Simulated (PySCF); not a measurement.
# C2H8Sn2 (cyclo-(H2SnCH2)2): what the fields show

```xyz
12

Sn   -0.4401   -0.9450    1.1702
H    -1.9394   -1.7812    1.2230
H     0.4874   -1.3012    2.5721
C    -0.6254    1.1828    0.7187
Sn    0.4585    0.9313   -1.1614
H     1.9594    1.7646   -1.2157
H    -0.4689    1.2819   -2.5641
C     0.6440   -1.1965   -0.7085
H    -0.1208    1.8436    1.4391
H    -1.6632    1.5260    0.5953
H     0.1406   -1.8542   -1.4322
H     1.6834   -1.5349   -0.5854
```

Geometry: PBE0-D3(BJ)/def2-SVP; core potentials replace the inner electrons of Sn.

Method: PySCF 2.14.0, wB97X-D/def2-SVPD, SCF density, gas phase, scalar-relativistic core potentials on the heavy atoms.

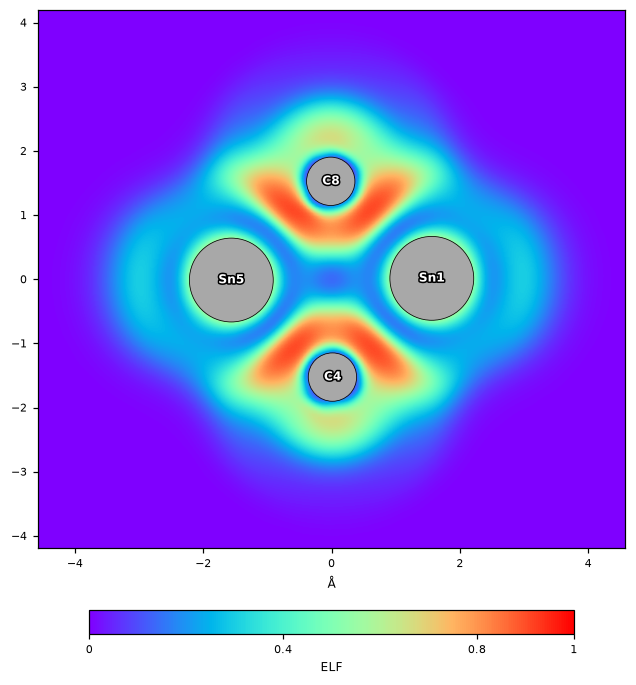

Figure 1. ELF on the plane of atoms Sn1, C4 and Sn5. Grey discs cover the atomic cores.

What do the fields say about this system?

Answer. The section cuts through Sn and C sites.
C–Sn (2.18 Å): the ELF peaks at about 0.90 in the valence shell of C, 0.7 Å from its nucleus, and drops to about 0.15 between the two atoms.

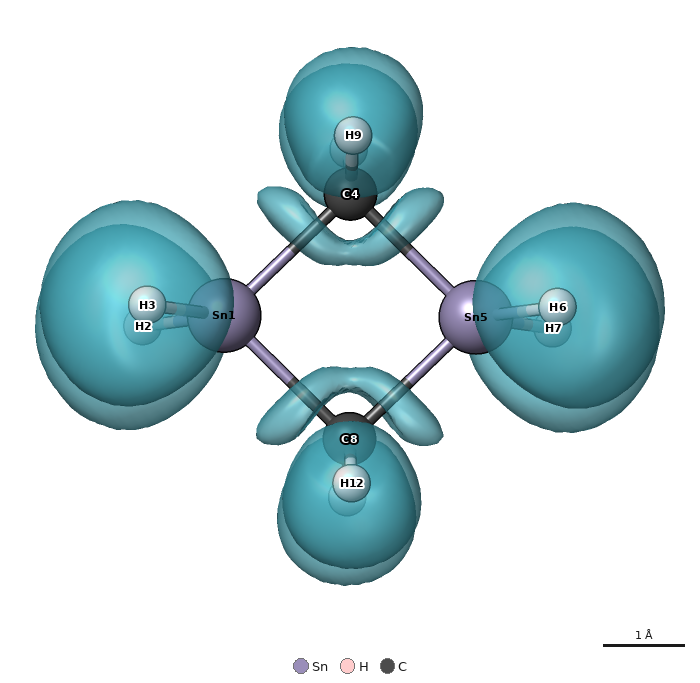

Figure 2. Isosurface of the ELF at 0.75 (cyan), seen across its widest extent. Only the valence region is drawn (cores and ρ < 0.01 e/Å³ removed).

Identify the bonds, lone pairs and shells in this picture.

Answer. The surface consists of eight regions around hydrogen nuclei and two regions wrapped around C (the valence shell of each).


 C–H (1.10 Å): the ELF climbs to about 1 towards the hydrogen, as it does in any bond to H; an ordinary covalent bond to hydrogen.

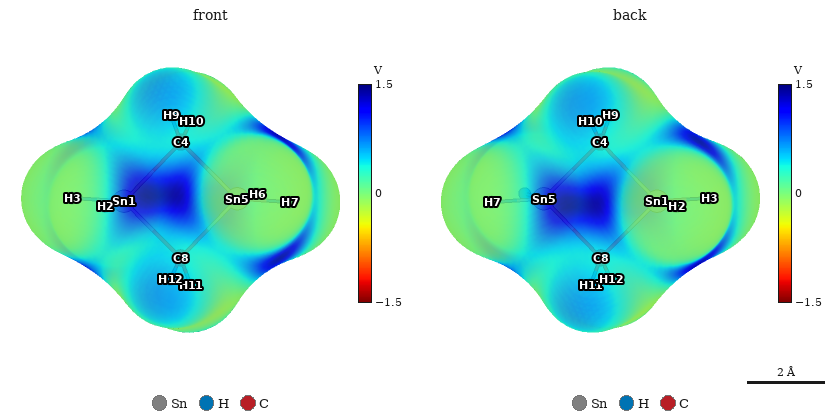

Figure 3. The molecular electrostatic potential painted on the density surface at 0.002 e/bohr³, seen from the front and from behind; the colour scale runs from red (negative) to blue (positive).

Where is the surface potential most negative and most positive?

Answer. The most negative region (about −0.2 V) lies over C4 and C8, the most positive (about +1.4 V) over Sn1 and Sn5.

How polar is the molecule by this calculation?

Answer. Its dipole moment is zero.

The TDDFT wB97X-D/def2-SVPD run behind this (12 atoms in its input) took 3.8 min (wall time) on one thread of Intel Xeon at 2.5 GHz, with a peak memory of 0.88 GiB. The host was shared with other jobs.
